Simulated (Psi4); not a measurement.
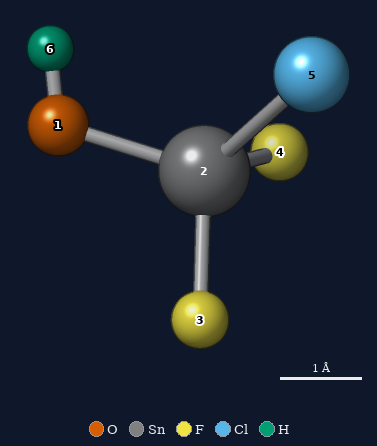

Figure 1. The structure (ball-and-stick view, seen at a tilt; atoms are numbered from 1 in the order of the input). Sticks mark near contacts. Bond lengths as drawn: Cl–Sn 2.62 Å, F–Sn 1.88 to 1.89 Å, H–O 0.96 Å and O–Sn 1.92 Å.

# Single-point calculation of SnHClOF2

The run: single-point calculation of SnHClOF2. Method and program: PBE/def2-SVP, RKS, dispersion D3(BJ), core potentials def2 (Psi4 1.11).

Input file (input.in)
```
memory 1.6 GB

molecule {
  O     -0.475551     0.026430     1.700856
  Sn     0.240849    -0.433170    -0.022944
  F      1.970949    -1.113970     0.281256
  F     -0.754851    -1.844570    -0.795144
  Cl     0.329400     1.540600    -1.744400
  H     -1.326551     0.473130     1.657056
  symmetry c1
}

set globals {
  basis def2-SVP
}

E, wfn = energy('pbe-d3(bj)', return_wfn=True)
```

Run as:
```bash
psi4 input.in input.out -n 1
```

Log
```
Psi4 1.11 release

   => Loading Basis Set <=

    Name: DEF2-SVP
    Role: ORBITAL
    Keyword: BASIS

    !!!  WARNING: ECP capability is in beta. Please check occupations closely.  !!!

   => PBE-D3(BJ): Empirical Dispersion <=

        s6 =       1.000000
        s8 =       0.787500
        a1 =       0.428900
        a2 =       4.440700

         ---------------------------------------------------------
                                   SCF
                              RKS Reference
                        1 Threads,   1525 MiB Core
         ---------------------------------------------------------

  ==> Geometry <==

    Molecular point group: c1
    Full point group: C1

    Geometry (in Angstrom), charge = 0, multiplicity = 1:

       Center              X                  Y                   Z               Mass
    ------------   -----------------  -----------------  -----------------  -----------------
         O           -0.735509548274     0.280743753364     1.913552228337    15.994914619570
         SN          -0.019109548274    -0.178856246636     0.189752228337   119.902201630000
         F            1.710990451726    -0.859656246636     0.493952228337    18.998403162730
         F           -1.014809548274    -1.590256246636    -0.582447771663    18.998403162730
         CL           0.069441451726     1.794913753364    -1.531703771663    34.968852682000
         H           -1.586509548274     0.727443753364     1.869752228337     1.007825032230

  Running in c1 symmetry.

  Rotational constants: A =      0.09629  B =      0.04989  C =      0.04958 [cm^-1]
  Rotational constants: A =   2886.83698  B =   1495.64369  C =   1486.34021 [MHz]
  Nuclear repulsion =  350.292199282278261

  Charge       = 0
  Multiplicity = 1
  Electrons    = 66
  Nalpha       = 33
  Nbeta        = 33

  ==> Algorithm <==

  SCF Algorithm Type is DF.
  DIIS enabled.
  MOM disabled.
  Fractional occupation disabled.
  Guess Type is SAD.
  Energy threshold   = 1.00e-06
  Density threshold  = 1.00e-06
  Integral threshold = 1.00e-12

  ==> Primary Basis <==

  Basis Set: DEF2-SVP
    Blend: DEF2-SVP
    Number of shells: 39
    Number of basis functions: 91
    Number of Cartesian functions: 97
    Spherical Harmonics?: true
    Max angular momentum: 2

  Core potential: DEF2-SVP
    Number of shells: 4
    Number of ECP primitives: 18
    Number of ECP core electrons: 28
    Max angular momentum: 3

  ==> DFT Potential <==

   => LibXC <=

    Version 7.1.2

   => Composite Functional: PBE-D3BJ2B <=

    PBE GGA Exchange-Correlation Functional

    Deriv               =              1
    GGA                 =           TRUE
    Meta                =          FALSE

    Exchange Hybrid     =          FALSE
    MP2 Hybrid          =          FALSE

   => Exchange Functionals <=

    1.0000     XC_GGA_X_PBE

   => Correlation Functionals <=

    1.0000     XC_GGA_C_PBE

   => LibXC Density Thresholds  <==

    XC_GGA_C_PBE:  1.00E-12
    XC_GGA_X_PBE:  1.00E-15

   => Molecular Quadrature <=

    Radial Scheme          =       TREUTLER
    Pruning Scheme         =           NONE
    Nuclear Scheme         =       TREUTLER

    Blocking Scheme        =         OCTREE
    BS radius alpha        =              1
    Pruning alpha          =              1
    Radial Points          =             75
    Spherical Points       =            302
    Total Points           =         129699
    Total Blocks           =           1027
    Max Points             =            256
    Max Functions          =             88
    Weights Tolerance      =       1.00E-15

   => Loading Basis Set <=

    Name: (DEF2-SVP AUX)
    Role: JKFIT
    Keyword: DF_BASIS_SCF

  ==> Integral Setup <==

  DFHelper Memory: AOs need 0.039 GiB; user supplied 0.896 GiB.
  SCF_SUBTYPE=INCORE selected. In-core MEM_DF algorithm will be used.
  Using in-core AOs.

  ==> MemDFJK: Density-Fitted J/K Matrices <==

    J tasked:                   Yes
    K tasked:                    No
    wK tasked:                   No
    Memory [MiB]:               917
    Algorithm:                 Core
    Schwarz Cutoff:           1E-12
    Mask sparsity (%):       6.1345
    Fitting Condition:        1E-10

   => Auxiliary Basis Set <=

  Basis Set: (DEF2-SVP AUX)
    Blend: DEF2-UNIVERSAL-JKFIT
    Number of shells: 165
    Number of basis functions: 595
    Number of Cartesian functions: 763
    Spherical Harmonics?: true
    Max angular momentum: 5

  Cached 100.0% of DFT collocation blocks in 0.222 [GiB].

  Minimum eigenvalue in the overlap matrix is 3.0447620891E-02.
  Reciprocal condition number of the overlap matrix is 7.8554746190E-03.
    Using symmetric orthogonalization.

  ==> Pre-Iterations <==

  SCF Guess: Superposition of Atomic Densities via on-the-fly atomic UHF (no occupation information).

   -------------------------
    Irrep   Nso     Nmo
   -------------------------
     A         91      91
   -------------------------
    Total      91      91
   -------------------------

  ==> Iterations <==

                           Total Energy        Delta E     RMS |[F,P]|

   @DF-RKS iter SAD:  -947.59808111384734   -9.47598e+02   0.00000e+00
   @DF-RKS iter   1:  -948.95667949503627   -1.35860e+00   1.01341e-02 DIIS/ADIIS
   @DF-RKS iter   2:  -946.61815998724217    2.33852e+00   2.47812e-02 DIIS/ADIIS
   @DF-RKS iter   3:  -949.18275824708553   -2.56460e+00   5.21211e-03 DIIS/ADIIS
   @DF-RKS iter   4:  -949.22779579938901   -4.50376e-02   3.93830e-03 DIIS/ADIIS
   @DF-RKS iter   5:  -949.27421331618007   -4.64175e-02   7.81258e-04 DIIS/ADIIS
   @DF-RKS iter   6:  -949.27635651142975   -2.14320e-03   1.95566e-04 DIIS/ADIIS
   @DF-RKS iter   7:  -949.27642534131553   -6.88299e-05   1.53254e-04 DIIS/ADIIS
   @DF-RKS iter   8:  -949.27650193886711   -7.65976e-05   1.94923e-05 DIIS
   @DF-RKS iter   9:  -949.27650296033244   -1.02147e-06   9.80934e-06 DIIS
   @DF-RKS iter  10:  -949.27650340024229   -4.39910e-07   3.29582e-06 DIIS
   @DF-RKS iter  11:  -949.27650346258213   -6.23398e-08   3.74825e-07 DIIS
  Energy and wave function converged.

  ==> Post-Iterations <==

   Electrons on quadrature grid:
      Ntotal   =   66.0000819009 ; deviation = 8.190e-05

    Orbital Energies [Eh]
    ---------------------

    Doubly Occupied:

       1A   -100.644965     2A    -24.263549     3A    -24.261057
       4A    -18.811328     5A     -9.176766     6A     -7.007764
       7A     -6.997272     8A     -6.997145     9A     -4.980729
      10A     -3.363272    11A     -3.362389    12A     -3.361442
      13A     -1.090889    14A     -1.078324    15A     -1.039214
      16A     -1.025482    17A     -1.024860    18A     -1.002936
      19A     -0.974243    20A     -0.912593    21A     -0.723279
      22A     -0.524091    23A     -0.448609    24A     -0.403116
      25A     -0.382725    26A     -0.367577    27A     -0.351875
      28A     -0.349883    29A     -0.347479    30A     -0.326470
      31A     -0.308626    32A     -0.279717    33A     -0.278742

    Virtual:

      34A     -0.170255    35A     -0.028459    36A     -0.016738
      37A     -0.013438    38A      0.056926    39A      0.135915
      40A      0.188584    41A      0.217024    42A      0.229504
      43A      0.312402    44A      0.324584    45A      0.376204
      46A      0.475260    47A      0.495582    48A      0.545139
      49A      0.566477    50A      0.722061    51A      0.722731
      52A      0.727851    53A      0.729941    54A      0.759195
      55A      0.849455    56A      0.861020    57A      0.902503
      58A      0.922520    59A      0.997299    60A      1.070862
      61A      1.093643    62A      1.128563    63A      1.160096
      64A      1.185852    65A      1.196488    66A      1.259333
      67A      1.284476    68A      1.364024    69A      1.532198
      70A      1.598603    71A      1.610309    72A      2.098565
      73A      2.518769    74A      2.617963    75A      2.812303
      76A      2.821400    77A      2.941327    78A      2.962505
      79A      2.966166    80A      2.967906    81A      2.977372
      82A      2.997859    83A      3.010016    84A      3.032065
      85A      3.085176    86A      3.105000    87A      3.556919
      88A     14.629341    89A     15.146259    90A     15.280494
      91A     51.770332

    Final Occupation by Irrep:
              A
    DOCC [    33 ]
    NA   [    33 ]
    NB   [    33 ]

  @DF-RKS Final Energy:  -949.27650346258213

   => Energetics <=

    Nuclear Repulsion Energy =            350.2921992822782613
    One-Electron Energy =               -2092.6007883376569225
    Two-Electron Energy =                 868.8381837945319148
    DFT Exchange-Correlation Energy =     -75.8020274467524047
    Empirical Dispersion Energy =          -0.0040707549830073
    VV10 Nonlocal Energy =                  0.0000000000000000
    Total Energy =                       -949.2765034625821272

Computation Completed

Properties will be evaluated at   0.000000,   0.000000,   0.000000 [a0]

Properties computed using the SCF density matrix

 Multipole Moments:

 ------------------------------------------------------------------------------------
     Multipole            Electronic (a.u.)      Nuclear  (a.u.)        Total (a.u.)
 ------------------------------------------------------------------------------------

 L = 1.  Multiply by 2.5417464519 to convert [e a0] to [Debye]
 Dipole X            :          0.1090028           -0.8406696           -0.7316668
 Dipole Y            :        -13.8111834           14.1783840            0.3672006
 Dipole Z            :         10.8686601          -10.3608107            0.5078494
 Magnitude           :                                                    0.9633709

 ------------------------------------------------------------------------------------

	total time  =          9 seconds =       0.15 minutes

    Psi4 run time: 0:00:08.64
```

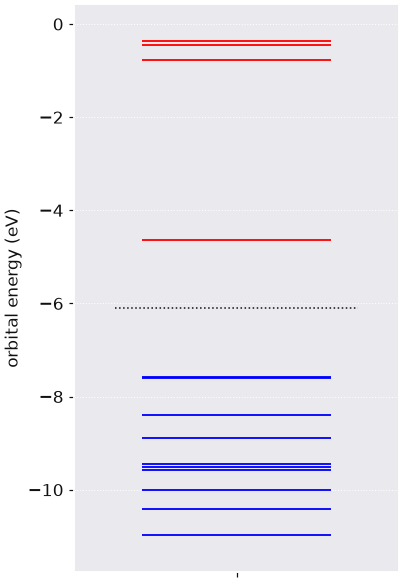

Figure 2. Orbital energies near the frontier; the dotted line parts filled from empty levels, and levels within 0.02 eV of each other stand side by side. Highest filled −7.58 eV, lowest empty −4.63 eV, 2.95 eV apart.

Key numbers

```json
{"quantity": "outcome", "value": "converged"}
{"quantity": "total energy", "value": "−949.276503 hartree"}
{"quantity": "dispersion energy", "value": "−0.004071 hartree"}
{"quantity": "basis functions", "value": "91"}
{"quantity": "HOMO", "value": "−7.58 eV"}
{"quantity": "LUMO", "value": "−4.63 eV"}
{"quantity": "dipole moment", "value": "2.45 D"}
{"quantity": "hardware", "value": "1 thread of AMD EPYC (Zen 3), 192 GiB of memory available, shared host"}
{"quantity": "wall time", "value": "10 s"}
{"quantity": "peak memory", "value": "0.49 GiB"}
```
